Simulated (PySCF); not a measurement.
System: C2H12B6.

The calculation's input:

```
{"job": {"kind": "nmr", "xc": "PBE0", "basis": "pcSseg-1", "pop": false}, "charge": 0, "multiplicity": 1}
B     -1.683300    -0.722449    -0.151631
B     -1.404263     0.536209     0.947327
B      0.248522     0.883916    -1.337876
B     -0.295780     1.720084     0.297176
B     -0.040341    -0.070524     0.098201
B     -0.713511    -1.782021    -0.940347
H     -2.829072    -0.870836    -0.341746
H     -1.791109     0.489725     2.057349
H      1.362678     1.073108    -1.671133
H      0.327845     2.393428     1.033868
C      1.085099    -0.835465     0.903597
C      2.378188    -0.536526     0.898721
H      0.781451    -1.646680     1.559447
H      2.774729     0.251900     0.280070
H      3.100069    -1.054112     1.512568
H     -0.263826    -2.738031    -0.425339
H     -0.698568    -1.821943    -2.113837
H     -1.607125     1.758697     0.480695
H     -0.220075     2.181346    -0.850263
H     -0.511610     0.790174    -2.236845
```

Run with:

```sh
OMP_NUM_THREADS=1 python ens_run.py task.json out
```

Geometry: GFN2-xTB.

Computed with PBE0/pcSseg-1, SCF density, gas phase, non-relativistic (PySCF 2.14.0).

> What will maps of the electron density and electron localisation function show?

C–C (1.33 Å): the density is about 2.3 e/Å³ at the midpoint; the ELF peaks at about 0.95 between the atoms: a multiple bond.
C–B (1.58 Å): the density is about 1.3 e/Å³ at the midpoint; the ELF peaks at about 0.95 between the atoms, as expected for localised, covalent bonding.
C–H (1.08 Å): ρ is about 2 e/Å³ halfway; the ELF climbs to about 1 towards the hydrogen, as it does in any bond to H: a covalent bond by its length.
B–B (1.75 Å): ρ at the midpoint is about 0.85 e/Å³; the ELF peaks at about 0.95 between the atoms, as expected for a shared electron pair.

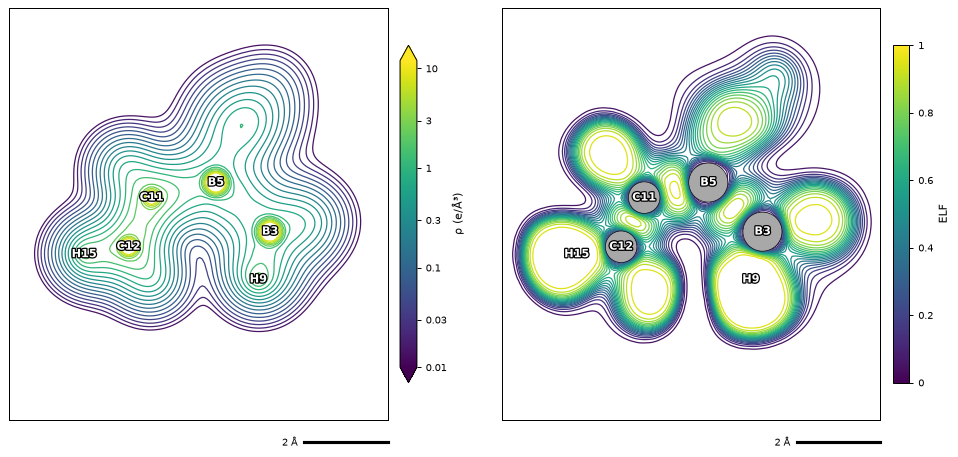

Computed electron density and electron localisation function on the plane of atoms B5, B3 and H9, in this order. Grey discs cover the atomic cores in the ELF map. 

Time and hardware: the PBE0/pcSseg-1 NMR shielding run behind this (20 atoms in its input) took 36 s of wall time on one thread of Arm Neoverse V2, with a peak memory of 0.89 GiB. The host was shared with other jobs.
